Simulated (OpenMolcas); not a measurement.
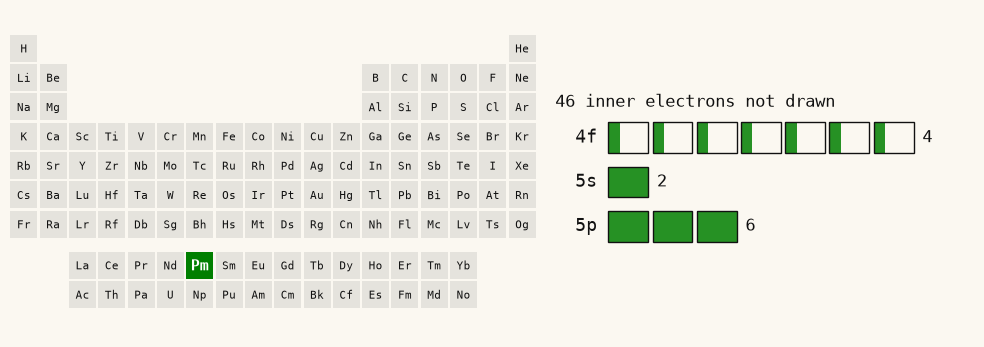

Left, the place of promethium in the periodic table; right, the outer shells of the leading configuration of the lowest level: a box for each of the 2l + 1 orbitals, shaded by the share of the shell that is filled, with the electron count at the right.

# Multiconfigurational calculation: Pm³⁺ complex (part 1 of 2)

Pm³⁺ with 6 ligands (F; octahedron, 2.37 Å), neutralised by 6 outer point charges of +0.5 e, whose field is part of the energies. Computed at this level: state-averaged CASSCF, active space 4 electrons in the shell 4f, basis ANO-RCC-VDZP on the metal and ANO-RCC-VDZP on the ligands, DKH2 scalar Hamiltonian, spin-orbit coupling by RASSI with atomic mean-field integrals (OpenMolcas).

Input file:
```
&GATEWAY
Coord
7

Pm 0.0 0.0 0.0
F 2.370000 0.000000 0.000000
F 0.000000 2.370000 0.000000
F -2.370000 0.000000 0.000000
F 0.000000 -2.370000 0.000000
F 0.000000 0.000000 2.370000
F 0.000000 0.000000 -2.370000
Basis=Pm.ANO-RCC-VDZP,F.ANO-RCC-VDZP
Group=XYZ
NoMove
AngMom=0.0 0.0 0.0
AMFI
RICD
XField
3 Angstrom 0
4.770000 0.000000 0.000000 0.500000
0.000000 4.770000 0.000000 0.500000
0.000000 0.000000 4.770000 0.500000
&SEWARD
&RASSCF
FileOrb=start.orb
Symmetry=1
Spin=5
nActEl=4 0 0
Inactive=30 27
Ras2=0 7
CIRoot=35 35 1
SDav=35
CIMx=300
Iter=150 100
PrWF=0.3
OrbListing=Nothing
MaxOrb=0
LevShft=1.0
>>> COPY $Project.JobIph JOB001
&RASSCF
FileOrb=start.orb
Symmetry=1
Spin=3
nActEl=4 0 0
Inactive=30 27
Ras2=0 7
CIRoot=162 162 1
SDav=210
CIMx=300
Iter=150 100
PrWF=0.3
OrbListing=Nothing
MaxOrb=0
CIOnly
LevShft=1.0
>>> COPY $Project.JobIph JOB002
&RASSCF
FileOrb=start.orb
Symmetry=1
Spin=1
nActEl=4 0 0
Inactive=30 27
Ras2=0 7
CIRoot=162 162 1
SDav=196
CIMx=300
Iter=150 100
PrWF=0.3
OrbListing=Nothing
MaxOrb=0
CIOnly
LevShft=1.0
>>> COPY $Project.JobIph JOB003
&RASSI
NrOfJobIphs=3 32 106 31
1 2 3 4 5 6 7 8 9 10 11 12 13 14 15 16 17 18 19 20 21 22 23 24 25 26 27
28 29 30 31 32
1 2 3 4 5 6 7 8 9 10 11 12 13 14 15 16 17 18 19 20 21 22 23 24 25 26 27
28 29 30 31 32 33 34 35 36 37 38 39 40 41 42 43 44 45 46 47 48 49 50 51
52 53 54 55 56 57 58 59 60 61 62 63 64 65 66 67 68 69 70 71 72 73 74 75
76 77 78 79 80 81 82 83 84 85 86 87 88 89 90 91 92 93 94 95 96 97 98 99
100 101 102 103 104 105 106
1 2 3 4 5 6 7 8 9 10 11 12 13 14 15 16 17 18 19 20 21 22 23 24 25 26 27
28 29 30 31
IphNames
JOB001
JOB002
JOB003
EJob
SpinOrbit
DIPRint=1.0
SOCoupling=1000.0
Subsets=2
Property=9
'ANGMOM' 1 'ANGMOM' 2 'ANGMOM' 3 'MLTPL  1' 1 'MLTPL  1' 2 'MLTPL  1' 3
'AMFI' 1 'AMFI' 2 'AMFI' 3
SOProperty=3
'ANGMOM' 1 'ANGMOM' 2 'ANGMOM' 3
```

The file start.orb holds starting orbitals from an earlier step. A driver script formed the levels outside the program, from RASSI's spin-orbit matrix and the active-space energies, averaged over the components of each term or state.

Hardware: 1 thread of Arm Neoverse V2, 24 GiB of memory available, shared host.

Launched with:
```bash
OMP_NUM_THREADS=1 MOLCAS_MEM=2457 MOLCAS_PROJECT=a pymolcas a.inp > a.log  # once for each step of the input, in one work folder
```

Log (extracts):
```
--- SEWARD ---
Basis set label: PM.ANO-RCC...7S6P4D2F1G.

      Electronic valence basis set:
      ------------------
      Associated Effective Charge  61.000000 au
      Associated Actual Charge     61.000000 au
      Nuclear Model: Point charge

      Shell  nPrim  nBasis  Cartesian Spherical Contaminant
         s      25       7        X
         p      22       6        X
         d      15       4                 X
         f      11       2                 X
         g       4       1                 X
                  Relativistic Douglas-Kroll-Hess integrals:
                    - DKH order of Hamiltonian: 2
                    - DKH order of Properties : 0
                  Atomic mean-field integrals
--- RASSCF ---
Wave function specifications:
      -----------------------------

      Number of closed shell electrons         114
      Number of electrons in active shells       4
      Max number of holes in RAS1 space          0
      Max nr of electrons in RAS3 space          0
      Number of inactive orbitals               57
      Number of active orbitals                  7
      Number of secondary orbitals              88
      Spin quantum number                      2.0
      State symmetry                             1
Orbital specifications:
      -----------------------

      Symmetry species                           1   2
                                                ag  au
      Frozen orbitals                            0   0
      Inactive orbitals                         30  27
      Active orbitals                            0   7
      RAS1 orbitals                              0   0
      RAS2 orbitals                              0   7
      RAS3 orbitals                              0   0
      Secondary orbitals                        48  40
      Deleted orbitals                           0   0
      Number of basis functions                 78  74
      Number of CSFs                            35
      Number of root(s) required                35
      Iter CI   SX   CI       RASSCF       Energy    max ROT     max BLB   max BLB  Level Ln srch  Step   QN
          iter iter root      energy       change     param      element    value   shift minimum  type update
 Nr of preliminary CI iterations:   1
      Total energies have been shifted. Add               -10000.00 au
        1   1    9    0  -609.85827430    0.00E+00   5.81E-02   16  50 2 -3.46E-01*  0.91   0.00    SX    NO
        2   1   10    0  -610.69564093   -8.37E-01*  3.51E-02   30  33 1  1.19E-01*  0.79   0.00    SX    NO
        3   1    9    0  -610.76379264   -6.82E-02* -1.63E-02   30  33 1  5.71E-02*  0.82   0.00    SX    NO
        4   1    9    0  -610.77505362   -1.13E-02*  9.35E-03   30  33 1  3.30E-02*  0.84   0.00    SX    NO
        5   1    8    0  -610.77823937   -3.19E-03* -1.09E-02   30  33 1  1.86E-02*  0.85   2.24    LS   YES
        6   1    8    0  -610.77965015   -1.41E-03* -1.24E-03   12  44 2 -3.84E-03*  0.86   1.06    QN   YES
        7   1    7    0  -610.77978783   -1.38E-04* -7.46E-04   24  66 2 -2.22E-03*  0.86   1.60    LS   YES
        8   1    7    0  -610.77981018   -2.24E-05*  4.39E-04   14  48 2 -2.09E-03*  0.86   0.99    QN   YES
        9   1    7    0  -610.77982756   -1.74E-05*  3.44E-04   15  42 2 -6.18E-04*  0.86   1.27    QN   YES
       10   1    6    0  -610.77983095   -3.39E-06*  2.76E-04   15  42 2 -3.38E-04*  0.86   1.44    QN   YES
       11   1    6    0  -610.77983205   -1.11E-06* -1.03E-04   14  48 2  1.70E-04*  0.86   1.32    QN   YES
       12   1    5    0  -610.77983226   -2.04E-07* -2.11E-05   10  42 2  5.94E-05   0.86   1.27    QN   YES
       13   1    5    0  -610.77983228   -2.71E-08* -7.61E-06   12  47 2  1.91E-05   0.86   1.24    QN   YES
       14   1    4    0  -610.77983229   -2.68E-09   2.05E-06   24  66 2 -6.83E-06   0.86   2.50    QN   YES
      Convergence after 14 iterations
       15   1    4    0  -610.77983229    4.77E-10   2.05E-06   12  33 1 -1.84E-06   0.86   2.50    QN   YES
      Natural orbitals and occupation numbers for root  1
      sym 2:   0.490162   0.576708   0.799392   0.490162   0.576708   0.576708   0.490162
      Natural orbitals and occupation numbers for root  2
      sym 2:   0.811200   0.183242   0.334532   0.817109   0.197557   0.906450   0.749911
      Natural orbitals and occupation numbers for root  3
      sym 2:   0.905997   0.694087   0.355570   0.187998   0.812899   0.786372   0.257077
::    RASSCF root number  1 Total energy: -10610.84937875
::    RASSCF root number  2 Total energy: -10610.84936003
::    RASSCF root number  3 Total energy: -10610.84936003
::    RASSCF root number  4 Total energy: -10610.84936003
::    RASSCF root number  5 Total energy: -10610.84916966
::    RASSCF root number  6 Total energy: -10610.84916966
::    RASSCF root number  7 Total energy: -10610.84916966
::    RASSCF root number  8 Total energy: -10610.84786758
::    RASSCF root number  9 Total energy: -10610.84786758
::    RASSCF root number 10 Total energy: -10610.84751422
::    RASSCF root number 11 Total energy: -10610.84751422
::    RASSCF root number 12 Total energy: -10610.84751422
::    RASSCF root number 13 Total energy: -10610.84703654
::    RASSCF root number 14 Total energy: -10610.78119851
::    RASSCF root number 15 Total energy: -10610.78036167
::    RASSCF root number 16 Total energy: -10610.78036167
::    RASSCF root number 17 Total energy: -10610.78036167
::    RASSCF root number 18 Total energy: -10610.77999453
::    RASSCF root number 19 Total energy: -10610.77883970
::    RASSCF root number 20 Total energy: -10610.77883970
::    RASSCF root number 21 Total energy: -10610.77883970
::    RASSCF root number 22 Total energy: -10610.74277778
::    RASSCF root number 23 Total energy: -10610.74145618
::    RASSCF root number 24 Total energy: -10610.74145618
::    RASSCF root number 25 Total energy: -10610.74145618
::    RASSCF root number 26 Total energy: -10610.74041767
::    RASSCF root number 27 Total energy: -10610.74041767
::    RASSCF root number 28 Total energy: -10610.73907071
::    RASSCF root number 29 Total energy: -10610.73907071
::    RASSCF root number 30 Total energy: -10610.73907071
--- RASSCF ---
Wave function specifications:
      -----------------------------

      Number of closed shell electrons         114
      Number of electrons in active shells       4
      Max number of holes in RAS1 space          0
      Max nr of electrons in RAS3 space          0
      Number of inactive orbitals               57
      Number of active orbitals                  7
      Number of secondary orbitals              88
      Spin quantum number                      1.0
      State symmetry                             1
Orbital specifications:
      -----------------------

      Symmetry species                           1   2
                                                ag  au
      Frozen orbitals                            0   0
      Inactive orbitals                         30  27
      Active orbitals                            0   7
      RAS1 orbitals                              0   0
      RAS2 orbitals                              0   7
      RAS3 orbitals                              0   0
      Secondary orbitals                        48  40
      Deleted orbitals                           0   0
      Number of basis functions                 78  74
      Number of CSFs                           210
      Number of root(s) required               162
      Iter CI   SX   CI       RASSCF       Energy    max ROT     max BLB   max BLB  Level Ln srch  Step   QN
          iter iter root      energy       change     param      element    value   shift minimum  type update
 Nr of preliminary CI iterations:   1
        1   1    0    0-10610.68646253    0.00E+00   0.00E+00   32  39 2 -7.59E-03*  0.00   0.00    SX    NO
      Natural orbitals and occupation numbers for root  1
      sym 2:   0.621510   0.540198   0.620564   0.517746   0.586217   0.541962   0.571803
      Natural orbitals and occupation numbers for root  2
      sym 2:   0.571816   0.518091   0.619513   0.540525   0.586334   0.621591   0.542130
      Natural orbitals and occupation numbers for root  3
      sym 2:   0.540405   0.621845   0.586153   0.517383   0.621223   0.571784   0.541207
::    RASSCF root number  1 Total energy: -10610.76697430
::    RASSCF root number  2 Total energy: -10610.76697430
::    RASSCF root number  3 Total energy: -10610.76697430
::    RASSCF root number  4 Total energy: -10610.76688540
::    RASSCF root number  5 Total energy: -10610.76688540
::    RASSCF root number  6 Total energy: -10610.76688540
::    RASSCF root number  7 Total energy: -10610.76666800
::    RASSCF root number  8 Total energy: -10610.76647583
::    RASSCF root number  9 Total energy: -10610.76647583
::    RASSCF root number 10 Total energy: -10610.76647583
::    RASSCF root number 11 Total energy: -10610.76642394
::    RASSCF root number 12 Total energy: -10610.76642394
::    RASSCF root number 13 Total energy: -10610.76640205
::    RASSCF root number 14 Total energy: -10610.76640205
::    RASSCF root number 15 Total energy: -10610.76640205
::    RASSCF root number 16 Total energy: -10610.74514659
::    RASSCF root number 17 Total energy: -10610.74514659
::    RASSCF root number 18 Total energy: -10610.74514659
::    RASSCF root number 19 Total energy: -10610.74493393
::    RASSCF root number 20 Total energy: -10610.74493393
::    RASSCF root number 21 Total energy: -10610.74308652
::    RASSCF root number 22 Total energy: -10610.74308652
::    RASSCF root number 23 Total energy: -10610.74308652
::    RASSCF root number 24 Total energy: -10610.74262370
::    RASSCF root number 25 Total energy: -10610.74262370
::    RASSCF root number 26 Total energy: -10610.74262370
::    RASSCF root number 27 Total energy: -10610.73658240
::    RASSCF root number 28 Total energy: -10610.73658240
::    RASSCF root number 29 Total energy: -10610.73658240
::    RASSCF root number 30 Total energy: -10610.73621740
--- RASSCF ---
Wave function specifications:
      -----------------------------

      Number of closed shell electrons         114
      Number of electrons in active shells       4
      Max number of holes in RAS1 space          0
      Max nr of electrons in RAS3 space          0
      Number of inactive orbitals               57
      Number of active orbitals                  7
      Number of secondary orbitals              88
      Spin quantum number                      0.0
      State symmetry                             1
Orbital specifications:
      -----------------------

      Symmetry species                           1   2
                                                ag  au
      Frozen orbitals                            0   0
      Inactive orbitals                         30  27
      Active orbitals                            0   7
      RAS1 orbitals                              0   0
      RAS2 orbitals                              0   7
      RAS3 orbitals                              0   0
      Secondary orbitals                        48  40
      Deleted orbitals                           0   0
      Number of basis functions                 78  74
      Number of CSFs                           196
      Number of root(s) required               162
      Iter CI   SX   CI       RASSCF       Energy    max ROT     max BLB   max BLB  Level Ln srch  Step   QN
          iter iter root      energy       change     param      element    value   shift minimum  type update
 Nr of preliminary CI iterations:   1
        1   1    0    0-10610.61720209    0.00E+00   0.00E+00   28  35 2 -1.31E-02*  0.00   0.00    SX    NO
      Natural orbitals and occupation numbers for root  1
      sym 2:   0.863103   0.514257   0.287340   0.221514   0.883665   0.679865   0.550256
      Natural orbitals and occupation numbers for root  2
      sym 2:   0.757243   0.340503   0.287340   0.306019   0.641003   0.932724   0.735167
      Natural orbitals and occupation numbers for root  3
      sym 2:   0.850002   0.556066   0.298759   0.216418   0.849891   0.671880   0.556985
::    RASSCF root number  1 Total energy: -10610.71713665
::    RASSCF root number  2 Total energy: -10610.71713665
::    RASSCF root number  3 Total energy: -10610.71709938
::    RASSCF root number  4 Total energy: -10610.71709938
::    RASSCF root number  5 Total energy: -10610.71709938
::    RASSCF root number  6 Total energy: -10610.71689369
::    RASSCF root number  7 Total energy: -10610.71689369
::    RASSCF root number  8 Total energy: -10610.71689369
::    RASSCF root number  9 Total energy: -10610.71636336
::    RASSCF root number 10 Total energy: -10610.71633484
::    RASSCF root number 11 Total energy: -10610.71633484
::    RASSCF root number 12 Total energy: -10610.71633297
::    RASSCF root number 13 Total energy: -10610.71633297
::    RASSCF root number 14 Total energy: -10610.71633297
::    RASSCF root number 15 Total energy: -10610.71602247
::    RASSCF root number 16 Total energy: -10610.71602247
::    RASSCF root number 17 Total energy: -10610.71602247
::    RASSCF root number 18 Total energy: -10610.70185448
::    RASSCF root number 19 Total energy: -10610.70185448
::    RASSCF root number 20 Total energy: -10610.70165033
::    RASSCF root number 21 Total energy: -10610.70165033
::    RASSCF root number 22 Total energy: -10610.70165033
::    RASSCF root number 23 Total energy: -10610.69236794
::    RASSCF root number 24 Total energy: -10610.69236794
::    RASSCF root number 25 Total energy: -10610.69236794
::    RASSCF root number 26 Total energy: -10610.68997817
::    RASSCF root number 27 Total energy: -10610.68997817
::    RASSCF root number 28 Total energy: -10610.68893590
::    RASSCF root number 29 Total energy: -10610.68893590
::    RASSCF root number 30 Total energy: -10610.68893590
```

(Continued in part 2.) Outcome of the run: converged.

Run time: the OpenMolcas run behind this (7 atoms in its input) took 89 s (wall time) on one thread of Arm Neoverse V2. The machine was shared with other jobs, which can slow a run.
